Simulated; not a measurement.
**SnH$_{2}$ClO$_{2}$: frequency calculation**

SnH$_{2}$ClO$_{2}$, multiplicity 2, SMILES [OH][Sn]([OH])[Cl], computed with HF/STO-3G, UHF.

The geometry was optimised with HF/STO-3G. Figures and captions count atoms from 1; the log counts them from 0 in places.

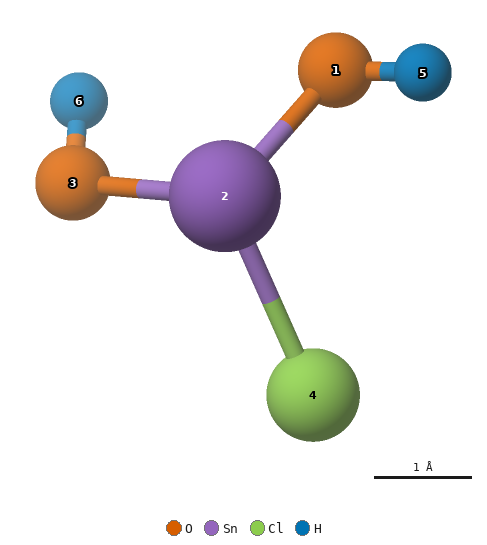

Fig. 1: The input geometry (ball-and-stick view, seen at a tilt; atoms are numbered from 1 in the order of the input). Sticks mark near contacts.

**Summary**

```csv
quantity,value
outcome,converged
total energy,−6566.787143 hartree
basis functions,48
largest force,0.001 eV/Å
⟨S²⟩,0.759
zero-point energy,0.030102 hartree
dipole moment,4.48 D
"wavenumbers, lowest and highest",67 and 4258 cm⁻¹
hardware,"1 thread of Arm Neoverse V2, 24 GiB of memory available, shared host"
wall time,47 s
peak memory,0.16 GiB
```

**The input**
```yaml
crystal:
  periodic: [false, false, false]
  atoms:
    - {symbol: O, position_ang: [-0.503846, 1.316344, -0.076482]}
    - {symbol: Sn, position_ang: [0.394178, -0.271733, -0.682281]}
    - {symbol: O, position_ang: [1.272000, -0.853546, 0.931446]}
    - {symbol: Cl, position_ang: [-1.295700, -1.843332, -1.005659]}
    - {symbol: H, position_ang: [-1.096767, 1.680202, -0.773396]}
    - {symbol: H, position_ang: [1.272235, -0.092034, 1.560173]}
basis:
  gaussian:
    orbitals: STO-3G
phonons:
  temperatures: {t_min: 298.15, t_max: 298.15, t_step: 1}
hamiltonian:
  xc: hf
magnetization:
  spin_polarized: true
  initial_magnetization: 1
```

Launched with:
```bash
dft run input.yaml --threads 1 --pin off --max-ram 3480MiB --events-out events.jsonl --progress --plain --runs-dir runs
```

**What the program printed**
```
Functional definition: HF
  name "HF"
  exchange = exact_x
  correlation = 0
684 factors; integrals over basis functions are off by at most 1.1e-5 eV
mean field evaluation 1: about -178687.9587 eV, gradient 1.9e1 eV
mean field evaluation 2: about -178688.0549 eV, gradient 2.0e1 eV
mean field evaluation 4: about -178691.3447 eV, gradient 1.4e0 eV
mean field evaluation 8: about -178691.3813 eV, gradient 3.4e-2 eV
mean field -178691.38134945 eV, -6566.7871432238 hartree, gradient 1.6e-5 eV, S^2 0.758623; 0 other end points of the search recorded, 0 dependent functions left out
the calculation of the forces begins
reference -178691.38134945 eV, -6566.7871432238 hartree; 43, 42 occupied and 5, 6 virtual orbitals, 684 factors
these checks for a lower state are left out or cut short: stability, starts, cluster_reference, orbital_swaps, neighbouring_geometries, increment
684 factors; integrals over basis functions are off by at most 1.1e-5 eV
mean field evaluation 16: about -178691.3813 eV, gradient 3.8e-4 eV
mean field -178691.38125322 eV, -6566.7871396875 hartree, gradient 5.2e-6 eV, S^2 0.758593; 0 other end points of the search recorded, 0 dependent functions left out
[... from here on the field's lines of each further geometry are left out, up to the last ...]
the calculation of the forces begins
reference -178691.38125717 eV, -6566.7871398324 hartree; 43, 42 occupied and 5, 6 virtual orbitals, 684 factors
these checks for a lower state are left out or cut short: stability, starts, cluster_reference, orbital_swaps, neighbouring_geometries, increment
684 factors; integrals over basis functions are off by at most 1.1e-5 eV
mean field -178691.38126079 eV, -6566.7871399656 hartree, gradient 5.2e-6 eV, S^2 0.758625; 0 other end points of the search recorded, 0 dependent functions left out
the calculation of the forces begins
reference -178691.38126079 eV, -6566.7871399656 hartree; 43, 42 occupied and 5, 6 virtual orbitals, 684 factors
Total energy: -178691.38134945 eV, -6566.7871432238 hartree
Atom 0 at    -0.503846     1.316344    -0.076482 Å, force    -0.000197     0.000396     0.000798 eV/Å
Atom 1 at     0.394178    -0.271733    -0.682281 Å, force     0.000987    -0.000524    -0.000094 eV/Å
Atom 2 at     1.272000    -0.853546     0.931446 Å, force    -0.000035     0.000889     0.000550 eV/Å
Atom 3 at    -1.295700    -1.843332    -1.005659 Å, force    -0.000430    -0.000188    -0.000065 eV/Å
Atom 4 at    -1.096767     1.680202    -0.773396 Å, force    -0.000263     0.000159    -0.000428 eV/Å
Atom 5 at     1.272235    -0.092034     1.560173 Å, force    -0.000062    -0.000733    -0.000760 eV/Å
Dipole moment:     0.512854     0.672808    -0.391985 e Å
Vibrations: 66.79 146.34 180.51 202.39 226.25 416.25 640.68 651.99 1079.89 1122.51 4222.02 4257.58 cm⁻¹, zero-point energy 0.819114 eV
```

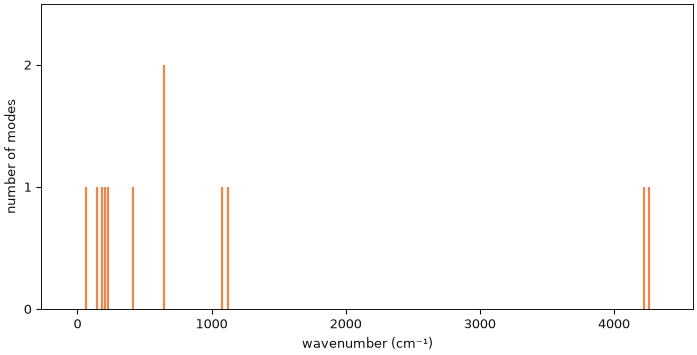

Fig. 2: Harmonic vibrational wavenumbers from the force constants; neighbouring modes closer than 19 cm⁻¹ are counted in one stick. 12 modes from 67 to 4258 cm⁻¹, none imaginary.
